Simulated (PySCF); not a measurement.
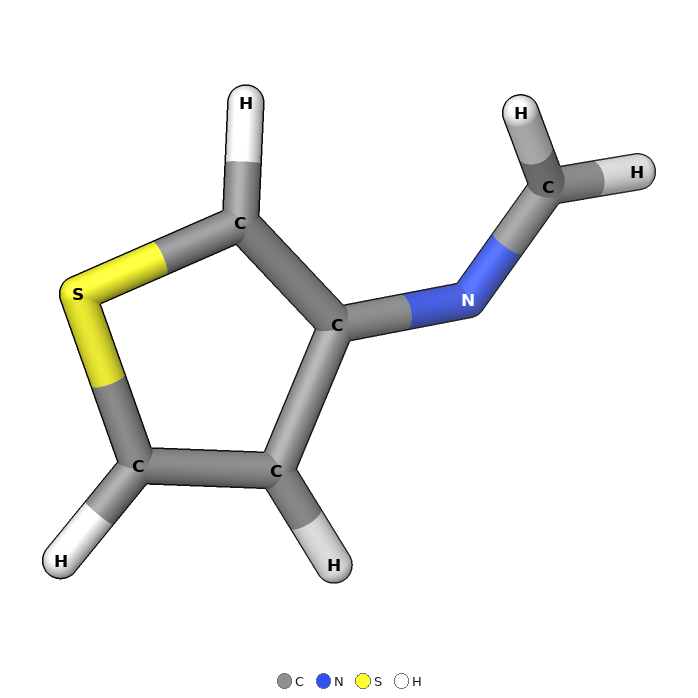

Geometry: a distorted geometry made from a computed GFN2-xTB structure, not a minimum. Level of theory: CAM-B3LYP/def2-SVPD, gas phase (PySCF 2.14.0). Excitations: vertical, linear response.

What does the calculation give?

The species is C5H5NS (`C=Nc1ccsc1`).
- dipole moment: 1.14 D
- HOMO energy (Kohn–Sham orbital): −7.68 eV
- LUMO energy (Kohn–Sham orbital): −0.47 eV
- HOMO–LUMO gap: 7.21 eV
- mean static polarisability: 86.2 bohr³
- lowest vertical singlet excitation: 4.20 eV
- its oscillator strength: 0.102
- brightest of the 5 lowest singlets: 5.82 eV
- its oscillator strength: 0.14

The TDDFT CAM-B3LYP/def2-SVPD run behind this (12 atoms in its input) took 29 s of wall time on one thread (processor not recorded).
